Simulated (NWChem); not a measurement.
# Run report: ZnNH3, single-point calculation

- system: ZnNH3, SMILES [NH2][ZnH]
- method: CAM-B3LYP/3-21G, RKS, dispersion D3(0) (NWChem 7.3.0)

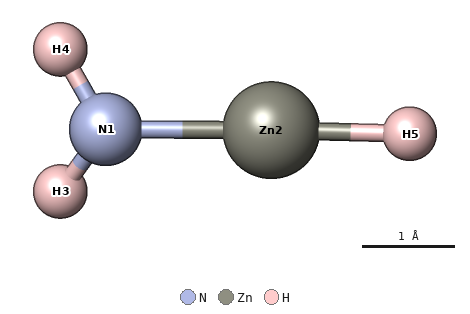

Fig. 1: The structure as given in the input (ball-and-stick view, seen at a tilt; atoms are numbered from 1 in the order of the input). Sticks mark near contacts.

## Input
```
start h3nzn
title "H3NZn CAM-B3LYP"
memory stack 880 mb heap 220 mb global 1100 mb
geometry units angstrom noautosym nocenter noautoz
   N    -0.154000   -0.819100   -0.057300
   Zn    0.334900    0.930300   -0.089100
   H    -1.056100   -1.096400   -0.414300
   H     0.063200   -1.388000    0.747300
   H     0.812000    2.373200   -0.186600
end
basis spherical bse
   N library 3-21G
   Zn library 3-21G
   H library 3-21G
end
dft
   xc xcamb88 1.00 lyp 0.81 vwn_5 0.19 hfexch 1.00
   cam 0.33 cam_alpha 0.19 cam_beta 0.46
   disp vdw 3
   grid fine
   convergence energy 1e-08
   direct
   iterations 100
   mulliken
   print low
end
task dft
```

Launched with:
```bash
nwchem h3nzn.nw > h3nzn.out
```

## What the program printed
```
Northwest Computational Chemistry Package (NWChem) 7.3.0
             --------------------------------------------------------

           Job information
           ---------------

    nwchem branch   = 7.3.0
    use scalapack   = T
    input           = h3nzn.nw
    prefix          = h3nzn.
    data base       = ./h3nzn.db
    status          = startup
    nproc           =        1

           Memory information
           ------------------

    heap     =     28835840 doubles =      220.0 Mbytes
    stack    =    115343357 doubles =      880.0 Mbytes
    global   =    144179200 doubles =     1100.0 Mbytes (distinct from heap & stack)
    total    =    288358397 doubles =     2200.0 Mbytes
    verify   = yes
    hardfail = no

           Directory information
           ---------------------

  0 permanent = .
  0 scratch   = .

                                NWChem Input Module
                                -------------------

                                  H3NZn CAM-B3LYP
                                  ---------------

 Scaling coordinates for geometry "geometry" by  1.889725989
 (inverse scale =  0.529177249)

                             Geometry "geometry" -> ""
                             -------------------------

 Output coordinates in angstroms (scale by  1.889725989 to convert to a.u.)

  No.       Tag          Charge          X              Y              Z
 ---- ---------------- ---------- -------------- -------------- --------------
    1 N                    7.0000    -0.15400000    -0.81910000    -0.05730000
    2 Zn                  30.0000     0.33490000     0.93030000    -0.08910000
    3 H                    1.0000    -1.05610000    -1.09640000    -0.41430000
    4 H                    1.0000     0.06320000    -1.38800000     0.74730000
    5 H                    1.0000     0.81200000     2.37320000    -0.18660000

      Atomic Mass
      -----------

      N                 14.003070
      Zn                63.929100
      H                  1.007825

 Effective nuclear repulsion energy (a.u.)      93.4421782452

            Nuclear Dipole moment (a.u.)
            ----------------------------
        X                 Y               Z
 ---------------- ---------------- ----------------
    16.6071009602    41.6951031846    -5.5325507768

            XYZ format geometry
            -------------------
     5
 geometry
 N                    -0.15400000    -0.81910000    -0.05730000
 Zn                    0.33490000     0.93030000    -0.08910000
 H                    -1.05610000    -1.09640000    -0.41430000
 H                     0.06320000    -1.38800000     0.74730000
 H                     0.81200000     2.37320000    -0.18660000

 ==============================================================================
                                internuclear distances
 ------------------------------------------------------------------------------
       center one      |      center two      | atomic units |  angstroms
 ------------------------------------------------------------------------------
    2 Zn               |   1 N                |     3.43308  |     1.81671
    3 H                |   1 N                |     1.90678  |     1.00902
    4 H                |   1 N                |     1.90685  |     1.00906
    5 H                |   2 Zn               |     2.87778  |     1.52286
 ------------------------------------------------------------------------------
                         number of included internuclear distances:          4
 ==============================================================================

 ==============================================================================
                                 internuclear angles
 ------------------------------------------------------------------------------
        center 1       |       center 2       |       center 3       |  degrees
 ------------------------------------------------------------------------------
    2 Zn               |   1 N                |   3 H                |   119.94
    2 Zn               |   1 N                |   4 H                |   119.93
    3 H                |   1 N                |   4 H                |   108.64
    1 N                |   2 Zn               |   5 H                |   176.22
 ------------------------------------------------------------------------------
                            number of included internuclear angles:          4
 ==============================================================================

                      Basis "ao basis" -> "" (spherical)
                      -----
  [basis functions not shown]

 Summary of "ao basis" -> "" (spherical)
 ------------------------------------------------------------------------------
       Tag                 Description            Shells   Functions and Types
 ---------------- ------------------------------  ------  ---------------------
 N                           3-21G                   5        9   3s2p
 Zn                          3-21G                  11       27   5s4p2d
 H                           3-21G                   2        2   2s

                                 NWChem DFT Module
                                 -----------------

                                  H3NZn CAM-B3LYP

  int_init: cando_txs set to always be  F
  Caching 1-el integrals
   Time after variat. SCF:      0.1

     ---------------------------------------------
      Total Density - Mulliken Population Analysis
     ---------------------------------------------

    Atom       Charge   Shell Charges
 -----------   ------   -------------------------------------------------------
    1 N    7     8.41   1.99  0.41  2.02  1.34  2.66
    2 Zn  30    29.27   2.00  2.00  6.00  2.00  5.97  0.71  0.32  0.30  0.07  5.02  4.88
    3 H    1     0.61   0.38  0.23
    4 H    1     0.61   0.38  0.23
    5 H    1     1.11   0.38  0.73
   Time prior to 1st pass:      0.1

           Memory utilization after 1st SCF pass:
           Heap Space remaining (MW):        0.00                  54
          Stack Space remaining (MW):      115.34           115342972

   convergence    iter        energy       DeltaE   RMS-Dens  Diis-err    time
 ---------------- ----- ----------------- --------- --------- ---------  ------
 d= 0,ls=0.0,diis     1  -1826.7642748191 -1.92D+03  2.40D-02  4.82D-01     0.5
 d= 0,ls=0.0,diis     2  -1826.7718541365 -7.58D-03  1.02D-02  6.25D-01     0.9
 d= 0,ls=0.0,diis     3  -1826.8418313338 -7.00D-02  3.04D-03  1.27D-02     1.2
 d= 0,ls=0.0,diis     4  -1826.8436249872 -1.79D-03  4.20D-04  3.32D-04     1.6
 d= 0,ls=0.0,diis     5  -1826.8436529635 -2.80D-05  2.17D-04  2.85D-04     2.0
  Resetting Diis
 d= 0,ls=0.0,diis     6  -1826.8436654445 -1.25D-05  4.53D-05  9.24D-07     2.3
 d= 0,ls=0.0,diis     7  -1826.8436656942 -2.50D-07  1.00D-05  3.13D-08     2.7
 d= 0,ls=0.0,diis     8  -1826.8436657086 -1.44D-08  2.44D-06  2.30D-08     3.1
 d= 0,ls=0.0,diis     9  -1826.8436657112 -2.63D-09  3.30D-06  2.15D-09     3.4

         Total DFT energy =    -1826.843665711193
      One electron energy =    -2735.772952770263
           Coulomb energy =      894.714467658395
    Exchange-Corr. energy =      -79.225915601231
 Nuclear repulsion energy =       93.442178245168

    Dispersion correction =       -0.001443243262

 Numeric. integr. density =       40.000000674614

     Total iterative time =      3.3s

     ---------------------------------------------
      Total Density - Mulliken Population Analysis
     ---------------------------------------------

    Atom       Charge   Shell Charges
 -----------   ------   -------------------------------------------------------
    1 N    7     7.86   1.99  0.37  1.86  1.30  2.35
    2 Zn  30    29.64   2.00  2.00  6.00  2.00  5.97  0.97  0.69  0.15  0.13  5.03  4.70
    3 H    1     0.71   0.45  0.26
    4 H    1     0.71   0.45  0.26
    5 H    1     1.07   0.42  0.66

     -------------------------------------------
      Total Density - Lowdin Population Analysis
     -------------------------------------------

    Atom       Charge   Shell Charges
 -----------   ------   -------------------------------------------------------
    1 N    7     7.51   1.98  0.48  1.81  0.81  2.45
    2 Zn  30    29.78   2.00  2.00  6.00  1.99  5.93  0.77  0.77  0.33  0.25  5.01  4.75
    3 H    1     0.82   0.45  0.37
    4 H    1     0.82   0.45  0.37
    5 H    1     1.07   0.42  0.65

 Task  times  cpu:        3.4s     wall:        3.4s
 Total times  cpu:        3.5s     wall:        3.5s
```

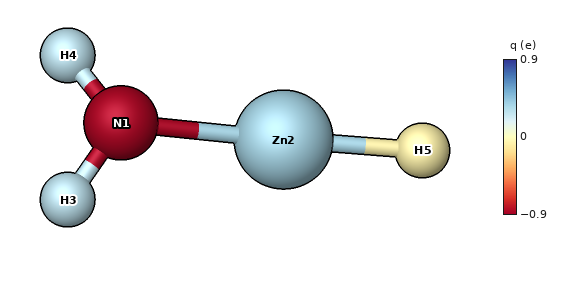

Fig. 2: Mulliken charges, as the colour of each atom (ball-and-stick view, seen at a tilt; atoms are numbered from 1 in the order of the input). By element: N −0.86, Zn +0.36 and H −0.07 to +0.29 e.

## Summary

| quantity | value |
| --- | --- |
| outcome | converged |
| total energy | −1826.843666 hartree |
| dispersion energy | −0.001443 hartree |
| hardware | 1 thread of AMD EPYC (Zen 4), 16 GiB of memory available, shared host |
| wall time | 4.2 s |
| peak memory | 0.12 GiB |
